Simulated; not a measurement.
**CHF3 (trifluoromethane): methods side by side**

CHF3 has 5 atoms, charge 0, and is taken as a singlet. SMILES: `FC(F)F`. The coordinates come from a GFN2-xTB relaxation.

```tsv
atom	x (Å)	y (Å)	z (Å)
F	-0.6677	-0.3324	1.0751
C	0.0190	0.0546	0.0068
F	1.0424	-0.7749	-0.1574
F	-0.7713	-0.0388	-1.0564
H	0.3776	1.0915	0.1320
```

Each level gives the energy change with the F1–C2 bond stretched from 1.328 to 2.655 Å (eV). The values are calculated.

```
                      level                   kind  program  value (eV)  less FCI/STO-3G
     HF/STO-3G (restricted)           Hartree–Fock  unnamed        9.05            +5.59
    PBE/STO-3G (restricted)                    GGA  unnamed        4.85            +1.39
   PBE0/STO-3G (restricted)          global hybrid  unnamed        6.04            +2.58
BCCD(T)/STO-3G (restricted)  coupled cluster or CI  unnamed        3.37            -0.09
CCSD(T)/STO-3G (restricted)  coupled cluster or CI  unnamed        3.37            -0.09
   CCSD/STO-3G (restricted)  coupled cluster or CI  unnamed        3.81            +0.35
  CCSDT/STO-3G (restricted)  coupled cluster or CI  unnamed        3.50            +0.04
                 FCI/STO-3G     exact in the basis  unnamed        3.46             0.00
```

FCI/STO-3G is exact within its basis and frozen core, so for wave-function methods in that basis the difference is their error; functionals converge differently with the basis, so for them it is only a difference. A spin-restricted reference rises too steeply as a bond breaks; here HF/STO-3G, PBE/STO-3G, PBE0/STO-3G lie well above the multireference or unrestricted value. The first shape isn't each level's own minimum. The values span 3.37 to 9.05 eV. All rows use very small basis sets, so none should be taken for the real molecule's value.

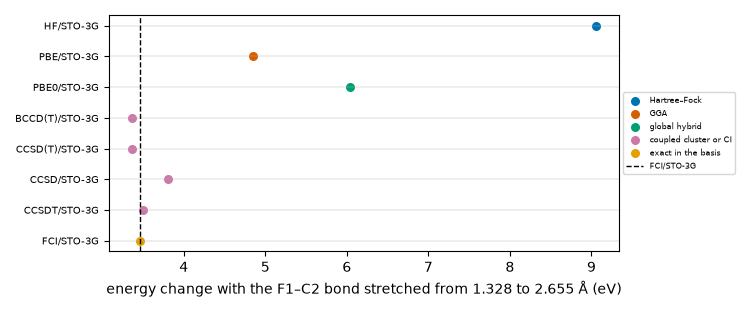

The values of the table, level by level.

Cost: 16 timed runs behind this (inputs of 5 atoms) needed 0.12 to 46 s of wall time each (median 0.52 s), on one thread of Arm Neoverse V1. Launch command of the longest: `dft run molecule.yaml --threads 1 --pin off --max-ram 2610MiB --events-out events.jsonl --progress --plain --runs-dir runs`. The hosts were shared, and the program was a development build.
